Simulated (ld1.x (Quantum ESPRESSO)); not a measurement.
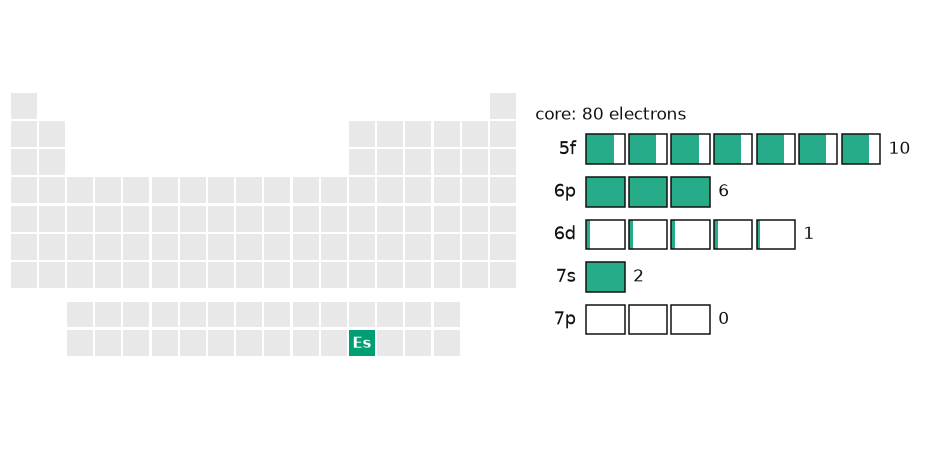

Left, the place of einsteinium in the periodic table; right, the valence shells of the reference configuration: a box for each of the 2l + 1 orbitals, shaded by the share of the shell that is filled, with the electron count at the right.

Run report: Es, pseudopotential generation (part 1 of 2)

- system: einsteinium (Es, Z = 99), core [Xe] 4f14 5d10 6s2, reference valence 5f10 6p6 6d1 7s2 7p0, valence charge 19.
- method: ultrasoft potential, PBEsol, scalar-relativistic, made with ld1.x (Quantum ESPRESSO) 7.5

Results in brief:

- outcome: generated, but the overlap operator is not positive, so unusable
- ghost test: ghost state below the valence levels: s at -1018.2 eV (p not tested) (spherical-Bessel basis up to 400 Ry, 20 bohr box)
- configuration tests: 1 of 7 tests not solved
- lowest eigenvalue of the overlap operator S in a Bessel basis (separate test): -0.066 (p channel); it is negative, so in a basis up to 400 Ry S is not positive definite
- density cutoff estimated by the generator: 527 Ry
- largest excitation error among the tests solved: -295 meV (all-electron minus pseudo) for 5f12 6p6 6d0 7s0 7p0
- range over which the phases arctan(r u′/u) at the test radius agree within 0.05 rad (a looser test near the poles than one of phase shifts): s: up to about 1.8 Ry; p: up to about 3.0 Ry; d: up to about 1.1 Ry; f: over the whole range computed
- hardware: 1 CPU thread, shared host
- wall time: 3.1 s

Remarks:

The potential has a bound ghost state, so it can't be used as it stands. The p channel couldn't be tested for ghost states or cutoffs, since the overlap operator isn't positive definite there.

Input file:
```
 &input
   title='Es', zed=99., rel=1, dft='PBESOL', iswitch=3,
   config='[Rn] 5f10 6d1 7s2 7p0',
   nld=4, rlderiv=3.70, eminld=-4.0, emaxld=5.0, deld=0.02
 /
 &inputp
   pseudotype=3, tm=.true., lloc=-1, rcloc=1.80,
   nlcc=.true., new_core_ps=.true., rcore=0.55,
   which_augfun='PSQ', rmatch_augfun=1.05,
   file_pseudopw='Es.UPF', file_wfcaegen='ae.wfc', file_wfcncgen='nc.wfc', file_beta='beta', file_chi='chi', file_wfcusgen='us.wfc'
 /
8
7S  1  0   2.00   0.00  2.85  3.40  0.0
7S  1  0   0.00   0.05  2.85  3.40  0.0
6P  2  1   6.00   0.00  2.10  2.45  0.0
7P  3  1   0.00   0.00  2.10  2.45  0.0
6D  3  2   1.00   0.00  2.25  3.05  0.0
6D  3  2   0.00  -0.13  2.25  3.05  0.0
5F  4  3  10.00   0.00  1.05  1.15  0.0
5F  4  3   0.00   1.30  1.05  1.15  0.0
 &test
   configts(1)='5f10 6p6 6d1 7s2 7p0'
 /
```

Input of the test run:
```
 &input
   title='Es', zed=99., rel=1, dft='PBESOL', iswitch=2,
   config='[Rn] 5f10 6d1 7s2 7p0'
 /
 &test
   file_pseudo='Es.UPF', nconf=8,
   configts(1)='5f10 6p6 6d1 7s2 7p0',
   configts(2)='5f11 6p6 6d0 7s2 7p0',
   configts(3)='5f11 6p6 6d0 7s1 7p0',
   configts(4)='5f11 6p6 6d0 7s0 7p0',
   configts(5)='5f12 6p6 6d0 7s0 7p0',
   configts(6)='5f11 6p6 6d0 7s1 7p1',
   configts(7)='5f11 6p6 6d1 7s0 7p0',
   configts(8)='5f9 6p6 6d0 7s0 7p0'
 /
```

Launched with:
```bash
ld1.x < Es.in > Es.out
```

Log:
```
     Program LD1 v.7.5
     --------------------------- All-electron run ----------------------------

     Es
     scalar relativistic calculation

     atomic number is 99.00
     dft =PBESOL   lsd =0 sic =0 latt =0  beta=0.20 tr2=1.0E-14
     Exchange-correlation= PBESOL
                           (   1   4  10   8   0   0   0)
     mesh =1297 r(mesh) =  99.97100 a.u. xmin = -7.00 dx = 0.01250
     1 Ry =  13.60569312 eV, c = 137.03599908

     n l     nl                  e(Ry)          e(Ha)          e(eV)
     1 0     1S 1( 2.00)    -10241.1069     -5120.5534   -139337.3571
     2 0     2S 1( 2.00)     -1970.9984      -985.4992    -26816.7999
     2 1     2P 1( 6.00)     -1587.8276      -793.9138    -21603.4948
     3 0     3S 1( 2.00)      -509.2770      -254.6385     -6929.0661
     3 1     3P 1( 6.00)      -404.8438      -202.4219     -5508.1811
     4 0     4S 1( 2.00)      -135.3667       -67.6834     -1841.7584
     4 1     4P 1( 6.00)      -101.4082       -50.7041     -1379.7287
     3 2     3D 1(10.00)      -325.1408      -162.5704     -4423.7666
     5 0     5S 1( 2.00)       -31.2689       -15.6344      -425.4348
     5 1     5P 1( 6.00)       -20.4095       -10.2047      -277.6850
     4 2     4D 1(10.00)       -71.0606       -35.5303      -966.8289
     6 0     6S 1( 2.00)        -4.5768        -2.2884       -62.2704
     5 2     5D 1(10.00)       -10.0599        -5.0299      -136.8715
     4 3     4F 1(14.00)       -40.1659       -20.0829      -546.4844
     6 1     6P 1( 6.00)        -2.0353        -1.0177       -27.6919
     5 3     5F 1(10.00)        -0.6642        -0.3321        -9.0371
     6 2     6D 1( 1.00)        -0.1270        -0.0635        -1.7286
     7 0     7S 1( 2.00)        -0.3535        -0.1767        -4.8090
     7 1     7P 1( 0.00)        -0.0785        -0.0392        -1.0675

     final scf error:  2.7E-15 reached in  31 iterations

     Etot =  -67645.827137 Ry,  -33822.913569 Ha, -920368.365078 eV

     Ekin =   82635.266465 Ry,   41317.633233 Ha, 1124310.076661 eV
     Encl = -174083.574883 Ry,  -87041.787442 Ha,-2368527.697618 eV
     Eh   =   24867.277564 Ry,   12433.638782 Ha,  338336.547346 eV
     Exc  =   -1064.796283 Ry,    -532.398142 Ha,  -14487.291467 eV

     normalization and overlap integrals

     s(1S/1S) =  1.000000  <r> =   0.0122  <r2> =    0.0002  r(max) =   0.0070
     s(2S/2S) =  1.000000  <r> =   0.0511  <r2> =    0.0031  r(max) =   0.0431
     s(2P/2P) =  1.000000  <r> =   0.0487  <r2> =    0.0029  r(max) =   0.0375
     s(3S/3S) =  1.000000  <r> =   0.1320  <r2> =    0.0200  r(max) =   0.1215
     s(3P/3P) =  1.000000  <r> =   0.1382  <r2> =    0.0222  r(max) =   0.1278
     s(4S/4S) =  1.000000  <r> =   0.2838  <r2> =    0.0909  r(max) =   0.2705
     s(4P/4P) =  1.000000  <r> =   0.3094  <r2> =    0.1086  r(max) =   0.2952
     s(3D/3D) =  1.000000  <r> =   0.1262  <r2> =    0.0186  r(max) =   0.1046
     s(5S/5S) =  1.000000  <r> =   0.5769  <r2> =    0.3720  r(max) =   0.5515
     s(5P/5P) =  1.000000  <r> =   0.6544  <r2> =    0.4806  r(max) =   0.6172
     s(4D/4D) =  1.000000  <r> =   0.3198  <r2> =    0.1175  r(max) =   0.2952
     s(6S/6S) =  1.000000  <r> =   1.2634  <r2> =    1.7841  r(max) =   1.1530
     s(5D/5D) =  1.000000  <r> =   0.7563  <r2> =    0.6493  r(max) =   0.6907
     s(4F/4F) =  1.000000  <r> =   0.3101  <r2> =    0.1117  r(max) =   0.2541
     s(6P/6P) =  1.000000  <r> =   1.6010  <r2> =    2.8937  r(max) =   1.4083
     s(5F/5F) =  1.000000  <r> =   1.1102  <r2> =    1.5160  r(max) =   0.8436
     s(6D/6D) =  1.000000  <r> =   3.1971  <r2> =   12.6955  r(max) =   2.1812
     s(7S/7S) =  1.000000  <r> =   3.6533  <r2> =   15.1547  r(max) =   3.0953
     s(7P/7P) =  1.000000  <r> =   5.8487  <r2> =   39.8401  r(max) =   4.6176

     ------------------------ End of All-electron run ------------------------

     --------------------- Generating US pseudopotential ---------------------

      Generating local potential from pseudized AE potential:
      Matching radius rcloc =   1.8000

      Local pseudo, rcloc= 1.786 Estimated cut-off energy=     7.93 Ry

      Computing core charge for nlcc:

       r > 0.55 : true rho core
      Core charge pseudized with two Bessel functions
      Integrated core pseudo-charge :  35.53
      Wfc-us  7S rcutus= 3.421  Estimated cut-off energy=     3.94 Ry
      Wfc-us  7S rcutus= 3.421  Estimated cut-off energy=     4.72 Ry
      Wfc-us  6P rcutus= 2.472  Estimated cut-off energy=    14.00 Ry
      Wfc-us  7P rcutus= 2.472  Estimated cut-off energy=    25.61 Ry
      Wfc-us  6D rcutus= 3.019  Estimated cut-off energy=    12.48 Ry
      Wfc-us  6D rcutus= 3.019  Estimated cut-off energy=    12.47 Ry
      Wfc-us  5F rcutus= 1.139  Estimated cut-off energy=   120.67 Ry
      Wfc-us  5F rcutus= 1.139  Estimated cut-off energy=   128.75 Ry

     Q pseudized with Bessel functions
     Expected ecutrho=     527.0376 due to l1=  3   l2=  3

     ------------------- End of pseudopotential generation -------------------

     --------------------------- All-electron run ----------------------------

     Es
     scalar relativistic calculation

     atomic number is 99.00
     dft =PBESOL   lsd =0 sic =0 latt =0  beta=0.20 tr2=1.0E-14
     Exchange-correlation= PBESOL
                           (   1   4  10   8   0   0   0)
     mesh =1297 r(mesh) =  99.97100 a.u. xmin = -7.00 dx = 0.01250
     1 Ry =  13.60569312 eV, c = 137.03599908

     n l     nl                  e(Ry)          e(Ha)          e(eV)
     1 0     1S 1( 2.00)    -10241.1069     -5120.5534   -139337.3571
     2 0     2S 1( 2.00)     -1970.9984      -985.4992    -26816.7999
     2 1     2P 1( 6.00)     -1587.8276      -793.9138    -21603.4948
     3 0     3S 1( 2.00)      -509.2770      -254.6385     -6929.0661
     3 1     3P 1( 6.00)      -404.8438      -202.4219     -5508.1811
     4 0     4S 1( 2.00)      -135.3667       -67.6834     -1841.7584
     4 1     4P 1( 6.00)      -101.4082       -50.7041     -1379.7287
     3 2     3D 1(10.00)      -325.1408      -162.5704     -4423.7666
     5 0     5S 1( 2.00)       -31.2689       -15.6344      -425.4348
     5 1     5P 1( 6.00)       -20.4095       -10.2047      -277.6850
     4 2     4D 1(10.00)       -71.0606       -35.5303      -966.8289
     6 0     6S 1( 2.00)        -4.5768        -2.2884       -62.2704
     5 2     5D 1(10.00)       -10.0599        -5.0299      -136.8715
     4 3     4F 1(14.00)       -40.1659       -20.0829      -546.4844
     6 1     6P 1( 6.00)        -2.0353        -1.0177       -27.6919
     5 3     5F 1(10.00)        -0.6642        -0.3321        -9.0371
     6 2     6D 1( 1.00)        -0.1270        -0.0635        -1.7286
     7 0     7S 1( 2.00)        -0.3535        -0.1767        -4.8090
     7 1     7P 1( 0.00)        -0.0785        -0.0392        -1.0675

     final scf error:  2.7E-15 reached in  31 iterations

     Etot =  -67645.827137 Ry,  -33822.913569 Ha, -920368.365078 eV

     Ekin =   82635.266465 Ry,   41317.633233 Ha, 1124310.076661 eV
     Encl = -174083.574883 Ry,  -87041.787442 Ha,-2368527.697618 eV
     Eh   =   24867.277564 Ry,   12433.638782 Ha,  338336.547346 eV
     Exc  =   -1064.796283 Ry,    -532.398142 Ha,  -14487.291467 eV

     normalization and overlap integrals

     s(1S/1S) =  1.000000  <r> =   0.0122  <r2> =    0.0002  r(max) =   0.0070
     s(2S/2S) =  1.000000  <r> =   0.0511  <r2> =    0.0031  r(max) =   0.0431
     s(2P/2P) =  1.000000  <r> =   0.0487  <r2> =    0.0029  r(max) =   0.0375
     s(3S/3S) =  1.000000  <r> =   0.1320  <r2> =    0.0200  r(max) =   0.1215
     s(3P/3P) =  1.000000  <r> =   0.1382  <r2> =    0.0222  r(max) =   0.1278
     s(4S/4S) =  1.000000  <r> =   0.2838  <r2> =    0.0909  r(max) =   0.2705
     s(4P/4P) =  1.000000  <r> =   0.3094  <r2> =    0.1086  r(max) =   0.2952
     s(3D/3D) =  1.000000  <r> =   0.1262  <r2> =    0.0186  r(max) =   0.1046
     s(5S/5S) =  1.000000  <r> =   0.5769  <r2> =    0.3720  r(max) =   0.5515
     s(5P/5P) =  1.000000  <r> =   0.6544  <r2> =    0.4806  r(max) =   0.6172
     s(4D/4D) =  1.000000  <r> =   0.3198  <r2> =    0.1175  r(max) =   0.2952
     s(6S/6S) =  1.000000  <r> =   1.2634  <r2> =    1.7841  r(max) =   1.1530
     s(5D/5D) =  1.000000  <r> =   0.7563  <r2> =    0.6493  r(max) =   0.6907
     s(4F/4F) =  1.000000  <r> =   0.3101  <r2> =    0.1117  r(max) =   0.2541
     s(6P/6P) =  1.000000  <r> =   1.6010  <r2> =    2.8937  r(max) =   1.4083
     s(5F/5F) =  1.000000  <r> =   1.1102  <r2> =    1.5160  r(max) =   0.8436
     s(6D/6D) =  1.000000  <r> =   3.1971  <r2> =   12.6955  r(max) =   2.1812
     s(7S/7S) =  1.000000  <r> =   3.6533  <r2> =   15.1547  r(max) =   3.0953
     s(7P/7P) =  1.000000  <r> =   5.8487  <r2> =   39.8401  r(max) =   4.6176

     ------------------------ End of All-electron run ------------------------

     Computing logarithmic derivative in   3.71044
     Computing logarithmic derivative in   3.71044
     Computing the partial wave expansion
     R is outside the sphere for l=    0 j= 0.00
     R is outside the sphere for l=    0 j= 0.00
     R is outside the sphere for l=    1 j= 0.00
     R is outside the sphere for l=    1 j= 0.00
     R is outside the sphere for l=    2 j= 0.00
     R is outside the sphere for l=    2 j= 0.00
     R is outside the sphere for l=    3 j= 0.00
     R is outside the sphere for l=    3 j= 0.00

     ---------------------- Testing the pseudopotential ----------------------

     Es
     scalar relativistic calculation

     atomic number is 99.00   valence charge is 19.00
     dft =PBESOL   lsd =0 sic =0 latt =0  beta=0.20 tr2=1.0E-14
     mesh =1297 r(mesh) =  99.97100 xmin = -7.00 dx = 0.01250

     n l     nl             e AE (Ry)        e PS (Ry)    De AE-PS (Ry)
     4 3     5F   1(10.00)       -0.66422       -0.66422        0.00000
     2 1     6P   1( 6.00)       -2.03532       -2.03532       -0.00000
     3 2     6D   1( 1.00)       -0.12705       -0.12705        0.00000
     1 0     7S   1( 2.00)       -0.35346       -0.35346        0.00000
     3 1     7P   1( 0.00)       -0.07846       -0.07846       -0.00000

     eps = 3.1E-17  iter =  6

     Etot =  -67645.827137 Ry,  -33822.913569 Ha, -920368.365078 eV
     Etotps =  -366.016615 Ry,    -183.008308 Ha,   -4979.909747 eV

     Ekin =     159.274382 Ry,      79.637191 Ha,    2167.038360 eV
     Encl =    -536.272165 Ry,    -268.136083 Ha,   -7296.354510 eV
     Ehrt =     217.107521 Ry,     108.553760 Ha,    2953.898302 eV
     Ecxc =    -173.090170 Ry,     -86.545085 Ha,   -2355.011738 eV
     (Ecc =    -132.995857 Ry,     -66.497928 Ha,   -1809.500814 eV)
     Epseu=     -33.036182 Ry,     -16.518091 Ha,    -449.480161 eV

     ---------------------- End of pseudopotential test ----------------------
```

Output of the test run (extracts):
```
     ---------------------- Testing the pseudopotential ----------------------

     Es
     scalar relativistic calculation

     atomic number is 99.00   valence charge is 19.00
     dft =PBESOL   lsd =0 sic =0 latt =0  beta=0.20 tr2=1.0E-14
     mesh =1297 r(mesh) =  99.97100 xmin = -7.00 dx = 0.01250

     n l     nl             e AE (Ry)        e PS (Ry)    De AE-PS (Ry)
     4 3     5F   1(10.00)       -0.66422       -0.66422        0.00000
     2 1     6P   1( 6.00)       -2.03532       -2.03532       -0.00000
     3 2     6D   1( 1.00)       -0.12705       -0.12705        0.00000
     1 0     7S   1( 2.00)       -0.35346       -0.35346        0.00000
     3 1     7P   1( 0.00)       -0.07846       -0.07846       -0.00000

     eps = 7.3E-17  iter =  6

     Etot =  -67645.827137 Ry,  -33822.913569 Ha, -920368.365078 eV
     Etotps =  -366.016615 Ry,    -183.008308 Ha,   -4979.909748 eV

     Ekin =     159.274382 Ry,      79.637191 Ha,    2167.038358 eV
     Encl =    -536.272165 Ry,    -268.136083 Ha,   -7296.354510 eV
     Ehrt =     217.107521 Ry,     108.553760 Ha,    2953.898303 eV
     Ecxc =    -173.090170 Ry,     -86.545085 Ha,   -2355.011738 eV
     (Ecc =    -132.995857 Ry,     -66.497928 Ha,   -1809.500814 eV)
     Epseu=     -33.036182 Ry,     -16.518091 Ha,    -449.480160 eV

     ---------------------- End of pseudopotential test ----------------------

     ---------------------- Testing the pseudopotential ----------------------

     Es
     scalar relativistic calculation

     atomic number is 99.00   valence charge is 19.00
     dft =PBESOL   lsd =0 sic =0 latt =0  beta=0.20 tr2=1.0E-14
     mesh =1297 r(mesh) =  99.97100 xmin = -7.00 dx = 0.01250

     n l     nl             e AE (Ry)        e PS (Ry)    De AE-PS (Ry)
     4 3     5F   1(11.00)       -0.33478       -0.03013       -0.30465  !
     2 1     6P   1( 6.00)       -1.80701       -1.80701        0.00000
     3 2     6D   1( 0.00)       -0.04726       -0.04726        0.00000
     1 0     7S   1( 2.00)       -0.29679       -0.07020       -0.22659  !
     3 1     7P   1( 0.00)       -0.06001       -0.06001        0.00000

     eps = 1.3E-24  iter =  7

     Etot =  -67646.243901 Ry,  -33823.121950 Ha, -920374.035438 eV
     Etotps =  -144.309741 Ry,     -72.154871 Ha,   -1963.434055 eV
     dEtot_ae =      -0.416764 Ry
     dEtot_ps =     221.706874 Ry,   Delta E=    -222.123638 Ry

     Ekin =     -11.313885 Ry,      -5.656942 Ha,    -153.933241 eV
     Encl =       0.000000 Ry,       0.000000 Ha,       0.000000 eV
     Ehrt =       0.000000 Ry,       0.000000 Ha,       0.000000 eV
     Ecxc =    -132.995857 Ry,     -66.497928 Ha,   -1809.500814 eV
     (Ecc =    -132.995857 Ry,     -66.497928 Ha,   -1809.500814 eV)

     ---------------------- End of pseudopotential test ----------------------

     ---------------------- Testing the pseudopotential ----------------------

     Es
     scalar relativistic calculation

     atomic number is 99.00   valence charge is 19.00
     dft =PBESOL   lsd =0 sic =0 latt =0  beta=0.20 tr2=1.0E-14
     mesh =1297 r(mesh) =  99.97100 xmin = -7.00 dx = 0.01250

     n l     nl             e AE (Ry)        e PS (Ry)    De AE-PS (Ry)
     4 3     5F   1(11.00)       -0.83000       -0.82516       -0.00483
     2 1     6P   1( 6.00)       -2.30479       -2.29754       -0.00726  !
     3 2     6D   1( 0.00)       -0.46658       -0.46632       -0.00027
     1 0     7S   1( 1.00)       -0.69457       -0.69781        0.00324
     3 1     7P   1( 0.00)       -0.37156       -0.37061       -0.00095

     eps = 5.6E-15  iter = 14

     Etot =  -67645.752633 Ry,  -33822.876317 Ha, -920367.351400 eV
     Etotps =  -365.934131 Ry,    -182.967065 Ha,   -4978.787489 eV
     dEtot_ae =       0.074504 Ry
     dEtot_ps =       0.082485 Ry,   Delta E=      -0.007981 Ry

     Ekin =     164.506602 Ry,      82.253301 Ha,    2238.226340 eV
     Encl =    -534.169540 Ry,    -267.084770 Ha,   -7267.746842 eV
     Ehrt =     213.125969 Ry,     106.562985 Ha,    2899.726532 eV
     Ecxc =    -173.556902 Ry,     -86.778451 Ha,   -2361.361946 eV
     (Ecc =    -132.995857 Ry,     -66.497928 Ha,   -1809.500814 eV)
     Epseu=     -35.840260 Ry,     -17.920130 Ha,    -487.631573 eV

     ---------------------- End of pseudopotential test ----------------------

     ---------------------- Testing the pseudopotential ----------------------

     Es
     scalar relativistic calculation

     atomic number is 99.00   valence charge is 19.00
     dft =PBESOL   lsd =0 sic =0 latt =0  beta=0.20 tr2=1.0E-14
     mesh =1297 r(mesh) =  99.97100 xmin = -7.00 dx = 0.01250

     n l     nl             e AE (Ry)        e PS (Ry)    De AE-PS (Ry)
     4 3     5F   1(11.00)       -1.39977       -1.39489       -0.00488
     2 1     6P   1( 6.00)       -2.87522       -2.86278       -0.01244  !
     3 2     6D   1( 0.00)       -0.95667       -0.95800        0.00133
     1 0     7S   1( 0.00)       -1.13336       -1.14298        0.00963  !
     3 1     7P   1( 0.00)       -0.72182       -0.72185        0.00003

     eps = 5.5E-15  iter = 12

     Etot =  -67644.842070 Ry,  -33822.421035 Ha, -920354.962556 eV
     Etotps =  -365.017001 Ry,    -182.508501 Ha,   -4966.309307 eV
     dEtot_ae =       0.985067 Ry
     dEtot_ps =       0.999614 Ry,   Delta E=      -0.014547 Ry

     Ekin =     165.031284 Ry,      82.515642 Ha,    2245.365008 eV
     Encl =    -523.303688 Ry,    -261.651844 Ha,   -7119.909390 eV
     Ehrt =     203.143221 Ry,     101.571610 Ha,    2763.904320 eV
     Ecxc =    -173.326981 Ry,     -86.663491 Ha,   -2358.233714 eV
     (Ecc =    -132.995857 Ry,     -66.497928 Ha,   -1809.500814 eV)
     Epseu=     -36.560837 Ry,     -18.280419 Ha,    -497.435531 eV

     ---------------------- End of pseudopotential test ----------------------
```

(Continued in part 2.)
